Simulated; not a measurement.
Molecular dynamics of SiHClF₂ (part 1 of 3)

- system: SiHClF₂
- method: RKS PBE/def2-SVP

It belongs to a series of runs on one base structure; here: dynamics from the start. Figures and captions count atoms from 1; the log counts them from 0 in places.

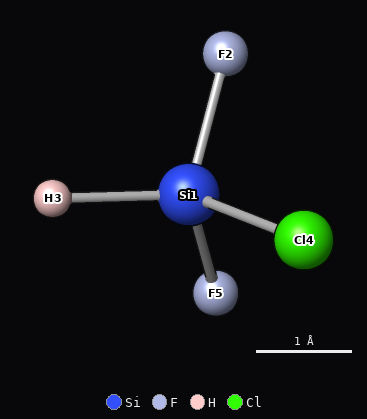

Figure 1. The input geometry (ball-and-stick view, seen at a tilt; atoms are numbered from 1 in the order of the input). Bond lengths as drawn: Cl–Si 2.05 Å, F–Si 1.62 Å and H–Si 1.48 Å.

### The input
```yaml
crystal:
  periodic: [false, false, false]
  atoms:
    - { symbol: Si, position_ang: [0.006229, 0.030179, -0.020244] }
    - { symbol: F, position_ang: [-0.020861, 0.014449, 1.599004] }
    - { symbol: H, position_ang: [1.409444, -0.000314, -0.497494] }
    - { symbol: Cl, position_ang: [-0.995126, 1.688355, -0.681651] }
    - { symbol: F, position_ang: [-0.774987, -1.291969, -0.534616] }
basis:
  gaussian: { orbitals: def2-SVP }
hamiltonian:
  xc: pbe
md:
  timestep: 0.5
  n_steps: 250
  ensemble: nvt_nose_hoover
  temperature: 500.0
  initial_velocities: maxwell_boltzmann
  seed: 831677
```

Hardware: 1 thread of AMD EPYC (Zen 5), 32 GiB of memory available, shared host.

Run as:
```bash
dft run input.yaml --threads 1 --pin off --max-ram 2048MiB --backend cpu --events-out ev --progress --plain --runs-dir out
```

### What the program printed
```
Engine: dft, x86_64-unknown-linux-gnu
Functional definition: PBE
  parameter kappa = 0.804
  parameter beta = 0.06672455060314922
  exchange = pbe_x(kappa = kappa, mu = beta*pi^2/3)
  correlation = pbe_c(beta = beta)
745 factors; their error is unknown
mean field evaluation 1: about -25827.0381 eV, gradient 4.2e1 eV
mean field evaluation 2: about -25818.2124 eV, gradient 8.7e1 eV
mean field evaluation 4: about -25829.7315 eV, gradient 1.6e0 eV
mean field evaluation 8: about -25829.7427 eV, gradient 2.3e-2 eV
mean field evaluation 16: about -25829.6833 eV, gradient 6.8e-5 eV
mean field -25829.68326135 eV, -949.2233518665 hartree, gradient 6.8e-5 eV, S^2 0.000000; 0 other end points of the search recorded, 0 dependent functions left out
the calculation of the forces begins
reference -25829.68328631 eV, -949.2233527839 hartree; 25, 25 occupied and 44, 44 virtual orbitals, 745 factors
md step     0: t =     0.00 fs  T =   500.0 K  F+E_penalty+E_count = -25829.68326135 eV  E_kin = 0.193890 eV  conserved = -25829.48937135 eV  (24 SCF iters)
these checks for a lower state are left out or cut short: starts, cluster_reference, orbital_swaps, neighbouring_geometries, increment
745 factors; their error is unknown
mean field -25829.68239501 eV, -949.2233200290 hartree, gradient 9.1e-6 eV, S^2 0.000000; 0 other end points of the search recorded, 0 dependent functions left out
the calculation of the forces begins
reference -25829.68241999 eV, -949.2233209469 hartree; 25, 25 occupied and 44, 44 virtual orbitals, 745 factors
md step     1: t =     0.50 fs  T =   497.8 K  F+E_penalty+E_count = -25829.68239501 eV  E_kin = 0.193021 eV  conserved = -25829.48937395 eV  (28 SCF iters)
[... from here on the SCF iterations and repeated set-up lines of each step are left out, up to the last step ...]
md step     2: t =     1.00 fs  T =   489.9 K  F+E_penalty+E_count = -25829.67936252 eV  E_kin = 0.189990 eV  conserved = -25829.48937277 eV  (28 SCF iters)
md step     3: t =     1.50 fs  T =   476.6 K  F+E_penalty+E_count = -25829.67420037 eV  E_kin = 0.184833 eV  conserved = -25829.48936739 eV  (28 SCF iters)
md step     4: t =     2.00 fs  T =   458.1 K  F+E_penalty+E_count = -25829.66701243 eV  E_kin = 0.177656 eV  conserved = -25829.48935763 eV  (28 SCF iters)
md step     5: t =     2.50 fs  T =   434.9 K  F+E_penalty+E_count = -25829.65797212 eV  E_kin = 0.168631 eV  conserved = -25829.48934360 eV  (28 SCF iters)
md step     6: t =     3.00 fs  T =   407.4 K  F+E_penalty+E_count = -25829.64731982 eV  E_kin = 0.157999 eV  conserved = -25829.48932574 eV  (28 SCF iters)
md step     7: t =     3.50 fs  T =   376.7 K  F+E_penalty+E_count = -25829.63535471 eV  E_kin = 0.146058 eV  conserved = -25829.48930484 eV  (28 SCF iters)
md step     8: t =     4.00 fs  T =   343.4 K  F+E_penalty+E_count = -25829.62242191 eV  E_kin = 0.133153 eV  conserved = -25829.48928192 eV  (28 SCF iters)
md step     9: t =     4.50 fs  T =   308.6 K  F+E_penalty+E_count = -25829.60889616 eV  E_kin = 0.119658 eV  conserved = -25829.48925813 eV  (28 SCF iters)
md step    10: t =     5.00 fs  T =   273.2 K  F+E_penalty+E_count = -25829.59516362 eV  E_kin = 0.105957 eV  conserved = -25829.48923459 eV  (28 SCF iters)
md step    11: t =     5.50 fs  T =   238.4 K  F+E_penalty+E_count = -25829.58160377 eV  E_kin = 0.092429 eV  conserved = -25829.48921234 eV  (28 SCF iters)
md step    12: t =     6.00 fs  T =   204.8 K  F+E_penalty+E_count = -25829.56857309 eV  E_kin = 0.079428 eV  conserved = -25829.48919228 eV  (28 SCF iters)
md step    13: t =     6.50 fs  T =   173.5 K  F+E_penalty+E_count = -25829.55639180 eV  E_kin = 0.067275 eV  conserved = -25829.48917499 eV  (28 SCF iters)
md step    14: t =     7.00 fs  T =   145.0 K  F+E_penalty+E_count = -25829.54533503 eV  E_kin = 0.056244 eV  conserved = -25829.48916075 eV  (28 SCF iters)
md step    15: t =     7.50 fs  T =   120.1 K  F+E_penalty+E_count = -25829.53562875 eV  E_kin = 0.046560 eV  conserved = -25829.48914955 eV  (27 SCF iters)
md step    16: t =     8.00 fs  T =    99.0 K  F+E_penalty+E_count = -25829.52745041 eV  E_kin = 0.038401 eV  conserved = -25829.48914116 eV  (21 SCF iters)
md step    17: t =     8.50 fs  T =    82.3 K  F+E_penalty+E_count = -25829.52093343 eV  E_kin = 0.031900 eV  conserved = -25829.48913510 eV  (25 SCF iters)
md step    18: t =     9.00 fs  T =    70.0 K  F+E_penalty+E_count = -25829.51617445 eV  E_kin = 0.027155 eV  conserved = -25829.48913091 eV  (22 SCF iters)
md step    19: t =     9.50 fs  T =    62.5 K  F+E_penalty+E_count = -25829.51324101 eV  E_kin = 0.024235 eV  conserved = -25829.48912818 eV  (22 SCF iters)
md step    20: t =    10.00 fs  T =    59.8 K  F+E_penalty+E_count = -25829.51217774 eV  E_kin = 0.023183 eV  conserved = -25829.48912674 eV  (22 SCF iters)
md step    21: t =    10.50 fs  T =    62.0 K  F+E_penalty+E_count = -25829.51300879 eV  E_kin = 0.024025 eV  conserved = -25829.48912673 eV  (22 SCF iters)
md step    22: t =    11.00 fs  T =    69.0 K  F+E_penalty+E_count = -25829.51573495 eV  E_kin = 0.026762 eV  conserved = -25829.48912867 eV  (22 SCF iters)
md step    23: t =    11.50 fs  T =    80.9 K  F+E_penalty+E_count = -25829.52032520 eV  E_kin = 0.031364 eV  conserved = -25829.48913327 eV  (22 SCF iters)
md step    24: t =    12.00 fs  T =    97.4 K  F+E_penalty+E_count = -25829.52670424 eV  E_kin = 0.037755 eV  conserved = -25829.48914160 eV  (28 SCF iters)
md step    25: t =    12.50 fs  T =   118.1 K  F+E_penalty+E_count = -25829.53473754 eV  E_kin = 0.045803 eV  conserved = -25829.48915437 eV  (29 SCF iters)
md step    26: t =    13.00 fs  T =   142.6 K  F+E_penalty+E_count = -25829.54421951 eV  E_kin = 0.055301 eV  conserved = -25829.48917197 eV  (29 SCF iters)
md step    27: t =    13.50 fs  T =   170.1 K  F+E_penalty+E_count = -25829.55486778 eV  E_kin = 0.065971 eV  conserved = -25829.48919418 eV  (28 SCF iters)
md step    28: t =    14.00 fs  T =   199.7 K  F+E_penalty+E_count = -25829.56632719 eV  E_kin = 0.077458 eV  conserved = -25829.48922005 eV  (28 SCF iters)
md step    29: t =    14.50 fs  T =   230.4 K  F+E_penalty+E_count = -25829.57818503 eV  E_kin = 0.089353 eV  conserved = -25829.48924811 eV  (28 SCF iters)
md step    30: t =    15.00 fs  T =   261.0 K  F+E_penalty+E_count = -25829.58999588 eV  E_kin = 0.101212 eV  conserved = -25829.48927618 eV  (28 SCF iters)
md step    31: t =    15.50 fs  T =   290.4 K  F+E_penalty+E_count = -25829.60131396 eV  E_kin = 0.112593 eV  conserved = -25829.48930223 eV  (28 SCF iters)
md step    32: t =    16.00 fs  T =   317.4 K  F+E_penalty+E_count = -25829.61172633 eV  E_kin = 0.123083 eV  conserved = -25829.48932437 eV  (28 SCF iters)
md step    33: t =    16.50 fs  T =   341.3 K  F+E_penalty+E_count = -25829.62088307 eV  E_kin = 0.132335 eV  conserved = -25829.48934116 eV  (28 SCF iters)
md step    34: t =    17.00 fs  T =   361.2 K  F+E_penalty+E_count = -25829.62851962 eV  E_kin = 0.140081 eV  conserved = -25829.48935191 eV  (28 SCF iters)
md step    35: t =    17.50 fs  T =   376.9 K  F+E_penalty+E_count = -25829.63446851 eV  E_kin = 0.146155 eV  conserved = -25829.48935649 eV  (28 SCF iters)
md step    36: t =    18.00 fs  T =   388.1 K  F+E_penalty+E_count = -25829.63866006 eV  E_kin = 0.150483 eV  conserved = -25829.48935533 eV  (28 SCF iters)
md step    37: t =    18.50 fs  T =   394.8 K  F+E_penalty+E_count = -25829.64111335 eV  E_kin = 0.153083 eV  conserved = -25829.48934948 eV  (25 SCF iters)
md step    38: t =    19.00 fs  T =   397.2 K  F+E_penalty+E_count = -25829.64191937 eV  E_kin = 0.154042 eV  conserved = -25829.48934030 eV  (28 SCF iters)
md step    39: t =    19.50 fs  T =   395.8 K  F+E_penalty+E_count = -25829.64122004 eV  E_kin = 0.153500 eV  conserved = -25829.48932963 eV  (28 SCF iters)
md step    40: t =    20.00 fs  T =   391.0 K  F+E_penalty+E_count = -25829.63918522 eV  E_kin = 0.151622 eV  conserved = -25829.48931906 eV  (28 SCF iters)
md step    41: t =    20.50 fs  T =   383.2 K  F+E_penalty+E_count = -25829.63599000 eV  E_kin = 0.148584 eV  conserved = -25829.48930805 eV  (28 SCF iters)
md step    42: t =    21.00 fs  T =   372.8 K  F+E_penalty+E_count = -25829.63180207 eV  E_kin = 0.144550 eV  conserved = -25829.48929857 eV  (27 SCF iters)
md step    43: t =    21.50 fs  T =   360.2 K  F+E_penalty+E_count = -25829.62676521 eV  E_kin = 0.139663 eV  conserved = -25829.48929029 eV  (28 SCF iters)
md step    44: t =    22.00 fs  T =   345.7 K  F+E_penalty+E_count = -25829.62099705 eV  E_kin = 0.134040 eV  conserved = -25829.48928393 eV  (28 SCF iters)
md step    45: t =    22.50 fs  T =   329.5 K  F+E_penalty+E_count = -25829.61458693 eV  E_kin = 0.127771 eV  conserved = -25829.48927799 eV  (28 SCF iters)
md step    46: t =    23.00 fs  T =   311.8 K  F+E_penalty+E_count = -25829.60760755 eV  E_kin = 0.120927 eV  conserved = -25829.48927307 eV  (28 SCF iters)
md step    47: t =    23.50 fs  T =   292.9 K  F+E_penalty+E_count = -25829.60012303 eV  E_kin = 0.113573 eV  conserved = -25829.48926755 eV  (28 SCF iters)
md step    48: t =    24.00 fs  T =   272.8 K  F+E_penalty+E_count = -25829.59220752 eV  E_kin = 0.105784 eV  conserved = -25829.48926041 eV  (27 SCF iters)
md step    49: t =    24.50 fs  T =   251.8 K  F+E_penalty+E_count = -25829.58396116 eV  E_kin = 0.097661 eV  conserved = -25829.48925078 eV  (28 SCF iters)
md step    50: t =    25.00 fs  T =   230.4 K  F+E_penalty+E_count = -25829.57552469 eV  E_kin = 0.089344 eV  conserved = -25829.48923809 eV  (28 SCF iters)
md step    51: t =    25.50 fs  T =   208.9 K  F+E_penalty+E_count = -25829.56708846 eV  E_kin = 0.081023 eV  conserved = -25829.48922231 eV  (28 SCF iters)
md step    52: t =    26.00 fs  T =   188.1 K  F+E_penalty+E_count = -25829.55889329 eV  E_kin = 0.072939 eV  conserved = -25829.48920403 eV  (28 SCF iters)
md step    53: t =    26.50 fs  T =   168.6 K  F+E_penalty+E_count = -25829.55122118 eV  E_kin = 0.065371 eV  conserved = -25829.48918448 eV  (28 SCF iters)
md step    54: t =    27.00 fs  T =   151.2 K  F+E_penalty+E_count = -25829.54437594 eV  E_kin = 0.058624 eV  conserved = -25829.48916538 eV  (28 SCF iters)
md step    55: t =    27.50 fs  T =   136.7 K  F+E_penalty+E_count = -25829.53865588 eV  E_kin = 0.052993 eV  conserved = -25829.48914870 eV  (25 SCF iters)
md step    56: t =    28.00 fs  T =   125.7 K  F+E_penalty+E_count = -25829.53432249 eV  E_kin = 0.048741 eV  conserved = -25829.48913618 eV  (21 SCF iters)
md step    57: t =    28.50 fs  T =   118.8 K  F+E_penalty+E_count = -25829.53157140 eV  E_kin = 0.046062 eV  conserved = -25829.48912940 eV  (21 SCF iters)
md step    58: t =    29.00 fs  T =   116.2 K  F+E_penalty+E_count = -25829.53050966 eV  E_kin = 0.045065 eV  conserved = -25829.48912889 eV  (22 SCF iters)
md step    59: t =    29.50 fs  T =   118.0 K  F+E_penalty+E_count = -25829.53114562 eV  E_kin = 0.045762 eV  conserved = -25829.48913442 eV  (22 SCF iters)
md step    60: t =    30.00 fs  T =   124.0 K  F+E_penalty+E_count = -25829.53339195 eV  E_kin = 0.048068 eV  conserved = -25829.48914508 eV  (22 SCF iters)
md step    61: t =    30.50 fs  T =   133.6 K  F+E_penalty+E_count = -25829.53708067 eV  E_kin = 0.051820 eV  conserved = -25829.48915913 eV  (21 SCF iters)
md step    62: t =    31.00 fs  T =   146.5 K  F+E_penalty+E_count = -25829.54198787 eV  E_kin = 0.056797 eV  conserved = -25829.48917490 eV  (29 SCF iters)
md step    63: t =    31.50 fs  T =   161.8 K  F+E_penalty+E_count = -25829.54786109 eV  E_kin = 0.062751 eV  conserved = -25829.48919074 eV  (29 SCF iters)
md step    64: t =    32.00 fs  T =   179.0 K  F+E_penalty+E_count = -25829.55444560 eV  E_kin = 0.069431 eV  conserved = -25829.48920542 eV  (29 SCF iters)
md step    65: t =    32.50 fs  T =   197.5 K  F+E_penalty+E_count = -25829.56150464 eV  E_kin = 0.076600 eV  conserved = -25829.48921820 eV  (29 SCF iters)
md step    66: t =    33.00 fs  T =   216.8 K  F+E_penalty+E_count = -25829.56883153 eV  E_kin = 0.084055 eV  conserved = -25829.48922888 eV  (29 SCF iters)
md step    67: t =    33.50 fs  T =   236.3 K  F+E_penalty+E_count = -25829.57625329 eV  E_kin = 0.091622 eV  conserved = -25829.48923775 eV  (29 SCF iters)
md step    68: t =    34.00 fs  T =   255.7 K  F+E_penalty+E_count = -25829.58362668 eV  E_kin = 0.099158 eV  conserved = -25829.48924535 eV  (29 SCF iters)
md step    69: t =    34.50 fs  T =   274.7 K  F+E_penalty+E_count = -25829.59082952 eV  E_kin = 0.106540 eV  conserved = -25829.48925238 eV  (28 SCF iters)
md step    70: t =    35.00 fs  T =   293.1 K  F+E_penalty+E_count = -25829.59774930 eV  E_kin = 0.113654 eV  conserved = -25829.48925953 eV  (28 SCF iters)
md step    71: t =    35.50 fs  T =   310.5 K  F+E_penalty+E_count = -25829.60427252 eV  E_kin = 0.120387 eV  conserved = -25829.48926769 eV  (28 SCF iters)
md step    72: t =    36.00 fs  T =   326.5 K  F+E_penalty+E_count = -25829.61027476 eV  E_kin = 0.126613 eV  conserved = -25829.48927667 eV  (28 SCF iters)
md step    73: t =    36.50 fs  T =   340.9 K  F+E_penalty+E_count = -25829.61561691 eV  E_kin = 0.132191 eV  conserved = -25829.48928624 eV  (28 SCF iters)
md step    74: t =    37.00 fs  T =   353.2 K  F+E_penalty+E_count = -25829.62014528 eV  E_kin = 0.136968 eV  conserved = -25829.48929637 eV  (25 SCF iters)
md step    75: t =    37.50 fs  T =   363.0 K  F+E_penalty+E_count = -25829.62369582 eV  E_kin = 0.140778 eV  conserved = -25829.48930638 eV  (28 SCF iters)
md step    76: t =    38.00 fs  T =   369.9 K  F+E_penalty+E_count = -25829.62610451 eV  E_kin = 0.143455 eV  conserved = -25829.48931585 eV  (28 SCF iters)
md step    77: t =    38.50 fs  T =   373.5 K  F+E_penalty+E_count = -25829.62721911 eV  E_kin = 0.144847 eV  conserved = -25829.48932304 eV  (28 SCF iters)
md step    78: t =    39.00 fs  T =   373.5 K  F+E_penalty+E_count = -25829.62691746 eV  E_kin = 0.144829 eV  conserved = -25829.48932757 eV  (28 SCF iters)
md step    79: t =    39.50 fs  T =   369.6 K  F+E_penalty+E_count = -25829.62512082 eV  E_kin = 0.143321 eV  conserved = -25829.48932804 eV  (28 SCF iters)
md step    80: t =    40.00 fs  T =   361.8 K  F+E_penalty+E_count = -25829.62180989 eV  E_kin = 0.140301 eV  conserved = -25829.48932414 eV  (28 SCF iters)
md step    81: t =    40.50 fs  T =   350.2 K  F+E_penalty+E_count = -25829.61703336 eV  E_kin = 0.135814 eV  conserved = -25829.48931570 eV  (28 SCF iters)
md step    82: t =    41.00 fs  T =   335.2 K  F+E_penalty+E_count = -25829.61091147 eV  E_kin = 0.129979 eV  conserved = -25829.48930300 eV  (28 SCF iters)
md step    83: t =    41.50 fs  T =   317.1 K  F+E_penalty+E_count = -25829.60363180 eV  E_kin = 0.122978 eV  conserved = -25829.48928681 eV  (28 SCF iters)
md step    84: t =    42.00 fs  T =   296.7 K  F+E_penalty+E_count = -25829.59543757 eV  E_kin = 0.115052 eV  conserved = -25829.48926838 eV  (28 SCF iters)
md step    85: t =    42.50 fs  T =   274.6 K  F+E_penalty+E_count = -25829.58660940 eV  E_kin = 0.106479 eV  conserved = -25829.48924910 eV  (28 SCF iters)
md step    86: t =    43.00 fs  T =   251.6 K  F+E_penalty+E_count = -25829.57744388 eV  E_kin = 0.097552 eV  conserved = -25829.48923033 eV  (28 SCF iters)
md step    87: t =    43.50 fs  T =   228.4 K  F+E_penalty+E_count = -25829.56823210 eV  E_kin = 0.088560 eV  conserved = -25829.48921323 eV  (28 SCF iters)
md step    88: t =    44.00 fs  T =   205.7 K  F+E_penalty+E_count = -25829.55924152 eV  E_kin = 0.079770 eV  conserved = -25829.48919854 eV  (28 SCF iters)
md step    89: t =    44.50 fs  T =   184.2 K  F+E_penalty+E_count = -25829.55070419 eV  E_kin = 0.071415 eV  conserved = -25829.48918653 eV  (28 SCF iters)
md step    90: t =    45.00 fs  T =   164.2 K  F+E_penalty+E_count = -25829.54281217 eV  E_kin = 0.063687 eV  conserved = -25829.48917700 eV  (28 SCF iters)
md step    91: t =    45.50 fs  T =   146.3 K  F+E_penalty+E_count = -25829.53571982 eV  E_kin = 0.056742 eV  conserved = -25829.48916946 eV  (28 SCF iters)
md step    92: t =    46.00 fs  T =   130.8 K  F+E_penalty+E_count = -25829.52955071 eV  E_kin = 0.050705 eV  conserved = -25829.48916331 eV  (25 SCF iters)
md step    93: t =    46.50 fs  T =   117.8 K  F+E_penalty+E_count = -25829.52440640 eV  E_kin = 0.045682 eV  conserved = -25829.48915803 eV  (28 SCF iters)
md step    94: t =    47.00 fs  T =   107.7 K  F+E_penalty+E_count = -25829.52037415 eV  E_kin = 0.041762 eV  conserved = -25829.48915332 eV  (28 SCF iters)
md step    95: t =    47.50 fs  T =   100.6 K  F+E_penalty+E_count = -25829.51753137 eV  E_kin = 0.039024 eV  conserved = -25829.48914916 eV  (28 SCF iters)
md step    96: t =    48.00 fs  T =    96.8 K  F+E_penalty+E_count = -25829.51594592 eV  E_kin = 0.037539 eV  conserved = -25829.48914579 eV  (28 SCF iters)
md step    97: t =    48.50 fs  T =    96.4 K  F+E_penalty+E_count = -25829.51567199 eV  E_kin = 0.037364 eV  conserved = -25829.48914342 eV  (28 SCF iters)
md step    98: t =    49.00 fs  T =    99.4 K  F+E_penalty+E_count = -25829.51674419 eV  E_kin = 0.038536 eV  conserved = -25829.48914301 eV  (28 SCF iters)
md step    99: t =    49.50 fs  T =   105.9 K  F+E_penalty+E_count = -25829.51916802 eV  E_kin = 0.041065 eV  conserved = -25829.48914483 eV  (29 SCF iters)
md step   100: t =    50.00 fs  T =   115.8 K  F+E_penalty+E_count = -25829.52291316 eV  E_kin = 0.044922 eV  conserved = -25829.48914922 eV  (29 SCF iters)
md step   101: t =    50.50 fs  T =   129.0 K  F+E_penalty+E_count = -25829.52790785 eV  E_kin = 0.050041 eV  conserved = -25829.48915631 eV  (29 SCF iters)
md step   102: t =    51.00 fs  T =   145.2 K  F+E_penalty+E_count = -25829.53403681 eV  E_kin = 0.056310 eV  conserved = -25829.48916595 eV  (29 SCF iters)
md step   103: t =    51.50 fs  T =   163.9 K  F+E_penalty+E_count = -25829.54114339 eV  E_kin = 0.063575 eV  conserved = -25829.48917774 eV  (29 SCF iters)
md step   104: t =    52.00 fs  T =   184.8 K  F+E_penalty+E_count = -25829.54903597 eV  E_kin = 0.071650 eV  conserved = -25829.48919106 eV  (29 SCF iters)
md step   105: t =    52.50 fs  T =   207.1 K  F+E_penalty+E_count = -25829.55749790 eV  E_kin = 0.080320 eV  conserved = -25829.48920508 eV  (29 SCF iters)
md step   106: t =    53.00 fs  T =   230.4 K  F+E_penalty+E_count = -25829.56630035 eV  E_kin = 0.089360 eV  conserved = -25829.48921896 eV  (29 SCF iters)
md step   107: t =    53.50 fs  T =   254.1 K  F+E_penalty+E_count = -25829.57521595 eV  E_kin = 0.098544 eV  conserved = -25829.48923184 eV  (29 SCF iters)
```

The PBE/def2-SVP dynamics run behind this (5 atoms in its input) took 2.5 min (wall time) on one thread of AMD EPYC 9R45 (Zen 5). The machine was shared with other jobs. The program was a development build.
